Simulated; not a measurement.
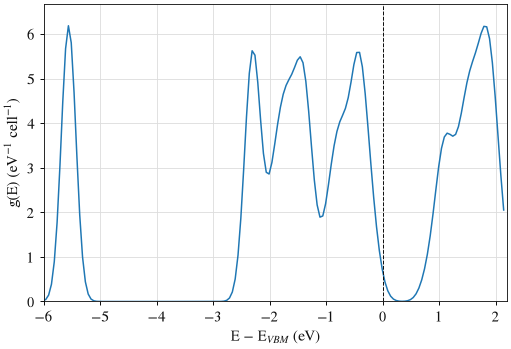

Density of states. Energies are counted from the top of the valence band. The curve is built from the levels of the k mesh with Gaussians 0.3 eV wide, which also blur the band edges.

This input was run:

```
crystal:
  lattice:
    - [-2.8080988678, 2.8080988678, 8.7840985367]
    - [2.8080988678, -2.8080988678, 8.7840985367]
    - [2.8080988678, 2.8080988678, -8.7840985367]
  atoms:
    - { symbol: Cs, position: [0.6360707935, 0.6360707935, 0.0] }
    - { symbol: Cs, position: [0.3639292065, 0.3639292065, 0.0] }
    - { symbol: Sn, position: [0.0, 0.0, 0.0] }
    - { symbol: Sb, position: [0.1465001221, 0.1465001221, 0.0] }
    - { symbol: Sb, position: [0.8534998779, 0.8534998779, 0.0] }
kpoints:
  mp_grid: { grid: [8, 8, 8] }
  band_path:
    path:
      - [0.0, 0.0, 0.0]
      - [0.0, 0.0, 0.5]
      - [0.25, 0.25, 0.25]
      - [0.0, 0.5, 0.0]
      - [0.5, 0.5, -0.5]
      - [0.2755487937, 0.7244512063, -0.2755487937]
      - [-0.2755487937, 0.2755487937, 0.2755487937]
      - [-0.0510975874, 0.0510975874, 0.5]
      - [0.5, 0.5, -0.0510975874]
    npoints: 1
hamiltonian:
  xc: r2scan
  dispersion: rvv10
scf:
  occupations: { method: fermi_dirac, width: 0.03 }
  n_extra_bands: 5
output:
  forces: true
  stress: true
  eigenvalues: true
```

Launched with:
```bash
dft run input.yaml --threads 2 --pin off --max-ram 2211MiB --backend cpu --events-out ev --progress --plain --runs-dir out
```

Q: Metal or insulator, going by the density of states?

A: There is a gap; over the k points computed it is 0.67 eV (indirect; the smallest direct gap is 0.97 eV).

Q: How wide is the upper valence band?

A: The upper group of valence states starts about 2.4 eV under the valence-band top, with a gap beneath it; it holds about 10 electrons a cell.

Spin-orbit coupling is left out, which matters for Sb.

The r2SCAN+rVV10 single point behind this (5 atoms in its input) needed 69 s (wall time) on 2 threads of Arm Neoverse V1, with a peak memory of 1.6 GiB. The host was shared, so the time is rough. The program was a development build.
